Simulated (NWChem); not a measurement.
**UKT1 (NWChem form)/4-31G (COSMO-KS water, esp resp) run of CH3N (SMILES C[N])**

What is the energy difference between two shapes of CH3N at UKT1 (NWChem form)/4-31G (COSMO-KS water, esp resp)? 

The results are computed with NWChem 7.3.0.

### 1 The system as given

CH3N: 5 atoms, total charge 0, spin state triplet. SMILES: `C[N]`. Geometry: relaxed at GFN2-xTB.

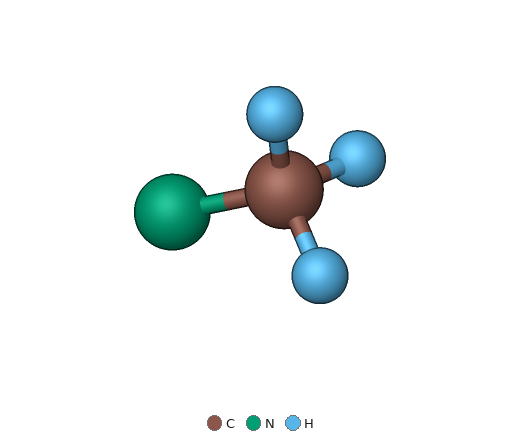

Viewed from a chosen angle; carbon brown, nitrogen teal, hydrogen blue.

### 2 A single-point energy at UKT1 (NWChem form)/4-31G (COSMO-KS water, esp resp)

The input, job.nw:

```
start job
memory total 2200 mb
charge 0

geometry noautosym nocenter noautoz
C       -0.026140      -0.009290      -0.007100
N        1.205850       0.428790       0.326800
H       -0.811210       0.665380       0.379200
H       -0.148300      -0.068860      -1.103600
H       -0.220190      -1.016020       0.404710
end

basis spherical bse
* library 4-31G
end

cosmo
dielec 78.355
do_cosmo_ks true
end

dft
xc kt1
mult 3
grid medium
convergence energy 1e-06
direct
iterations 150
end

esp
restrain
recalculate
end

task dft energy
task esp
```

Started as:

```bash
nwchem job.nw > job.out
```

The log of the run, cut to the lines that bear on the results:

```text
[...]
          Wavefunction type:  spin polarized.
          No. of atoms     :     5
          No. of electrons :    16
[...]
          Charge           :     0
          Spin multiplicity:     3
[...]
          AO basis - number of functions:    24
[...]
              XC Information
              --------------
                        Slater Exchange Functional  1.000 local
                           KT1 gradient correction  1.000 non-local
            Perdew 1991 LDA Correlation Functional  1.000 local
[...]
 d= 0,ls=0.0,diis     1    -95.5351582905 -1.27D+02  2.01D-02  3.54D-02     0.2
[...]
 d= 0,ls=0.0,diis     6    -95.5780733268 -2.39D-07  1.77D-06  1.46D-09     1.4
[...]
         Total DFT energy =      -95.578073326845
      One electron energy =     -188.838852968482
           Coulomb energy =       76.352455787892
    Exchange-Corr. energy =      -14.552686573406
 Nuclear repulsion energy =       31.450836655149
             COSMO energy =        0.010173772002
[...]
      <S2> =      2.0059 (Exact =     2.0000)
[...]
 Dipole moment                                  1.091942    1.091509    1.089084
 Quadrupole moment Qxx                         -1.595935   -1.579877   -1.565161
                   Qyy                          0.743391    0.735924    0.713505
                   Qzz                          0.852544    0.843953    0.851656
[...]
```

Wall time 2 s (1 thread of Intel Xeon 6975P-C (Granite Rapids), shared host); peak memory 0.11 GiB.

### 3 The distorted shape, same level

The input, nw.nw:

```
start nw
title "CH3N"
memory total 2200 mb
geometry units angstroms noautosym nocenter noautoz
C      0.062313    -0.154891    -0.133880
N      1.169920     0.448247     0.294912
H     -0.783628     0.720334     0.550561
H     -0.253001     0.139558    -1.106405
H     -0.256761    -1.016962     0.589861
end
basis spherical bse
* library 4-31G
end
cosmo
dielec 78.355
do_cosmo_ks true
end
dft
xc kt1
mult 3
grid medium
convergence energy 1e-06
direct
iterations 150
end
esp
restrain
recalculate
end
task dft energy
task esp
```

Started as:

```bash
nwchem nw.nw > nw.out
```

The log of the run, cut to the lines that bear on the results:

```text
[...]
          Wavefunction type:  spin polarized.
          No. of atoms     :     5
          No. of electrons :    16
[...]
          Charge           :     0
          Spin multiplicity:     3
[...]
          AO basis - number of functions:    24
[...]
              XC Information
              --------------
                        Slater Exchange Functional  1.000 local
                           KT1 gradient correction  1.000 non-local
            Perdew 1991 LDA Correlation Functional  1.000 local
[...]
 d= 0,ls=0.0,diis     1    -95.4680017915 -1.26D+02  3.49D-02  4.81D-02     0.1
[...]
 d= 0,ls=0.0,diis     6    -95.5296744053 -5.03D-07  4.20D-06  2.92D-09     1.5
[...]
         Total DFT energy =      -95.529674405318
      One electron energy =     -187.864590396487
           Coulomb energy =       75.808107666952
    Exchange-Corr. energy =      -14.473045060063
 Nuclear repulsion energy =       30.982547445126
             COSMO energy =        0.017305939154
[...]
      <S2> =      2.0127 (Exact =     2.0000)
[...]
 Dipole moment                                  1.113179    1.112255    1.111936
 Quadrupole moment Qxx                         -0.736527   -0.737138   -0.736343
                   Qyy                          0.145577    0.142398    0.147695
                   Qzz                          0.590950    0.594740    0.588648
[...]
```

It took 2.1 s on 1 thread of Intel Xeon 6975P-C (Granite Rapids), shared host; peak memory 0.11 GiB.

### 4 Summary of results

Level: UKT1 (NWChem form)/4-31G (COSMO-KS water, esp resp).

| quantity | value |
| --- | --- |
| first shape: total energy | -95.57807 Eh |
| first shape: dipole moment | 2.85 D |
| first shape: HOMO energy (highest over α and β) | -5.79 eV |
| first shape: LUMO energy (lowest over α and β) | -2.70 eV |
| first shape: solvent term in the energy | -16.6 kJ/mol |
| first shape: ⟨S²⟩ | 2.006 |
| distorted shape: total energy | -95.52967 Eh |
| distorted shape: dipole moment | 2.86 D |
| distorted shape: HOMO energy (highest over α and β) | -5.01 eV |
| distorted shape: LUMO energy (lowest over α and β) | -2.84 eV |
| distorted shape: solvent term in the energy | -18.6 kJ/mol |
| distorted shape: ⟨S²⟩ | 2.013 |
| energy change with the atoms displaced | 1.317 eV |

What this shows: With the atoms displaced the energy rises by 1.32 eV (127 kJ/mol). The first shape isn't relaxed at this level, so the change isn't measured from a minimum.
